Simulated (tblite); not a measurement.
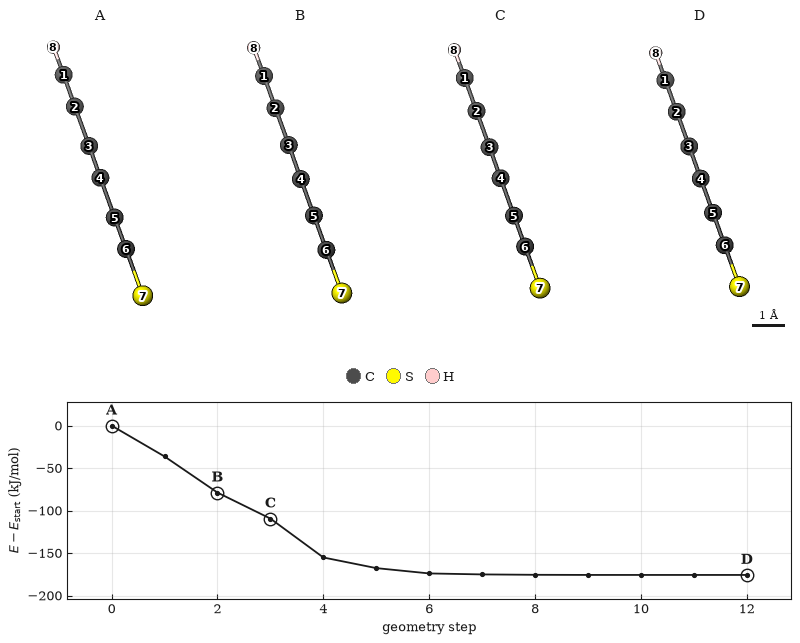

Frames of a relaxation of C6HS (multiplicity 2), marked on the history of the run. Style: ball-and-stick. Shown from a free direction.

These are results of tblite 0.8.0, GFN2-xTB geometry optimisation, gas phase, not measurements. 

What happens along the run?

Over 12 geometry steps the energy falls by 175.7 kJ/mol. The largest move after the best rigid fit is that of S7, 0.35 Å. Largest moves by element: S 0.35 Å, H 0.22 Å, C 0.20 Å. Some distances before and after: C4–C5 1.540 → 1.315 Å, C6–S7 1.792 → 1.591 Å, C2–C3 1.527 → 1.336 Å, C5–C6 1.205 → 1.245 Å. The run took 0.07 s on 1 thread of Arm Neoverse V1, with other jobs on the host. From step 0 to 2: S7 moves most (0.10 Å), energy −78.8 kJ/mol. From step 2 to 3: S7 moves most (0.19 Å), energy −30.6 kJ/mol. From step 3 to 12: H8 moves most (0.12 Å), energy −66.3 kJ/mol.
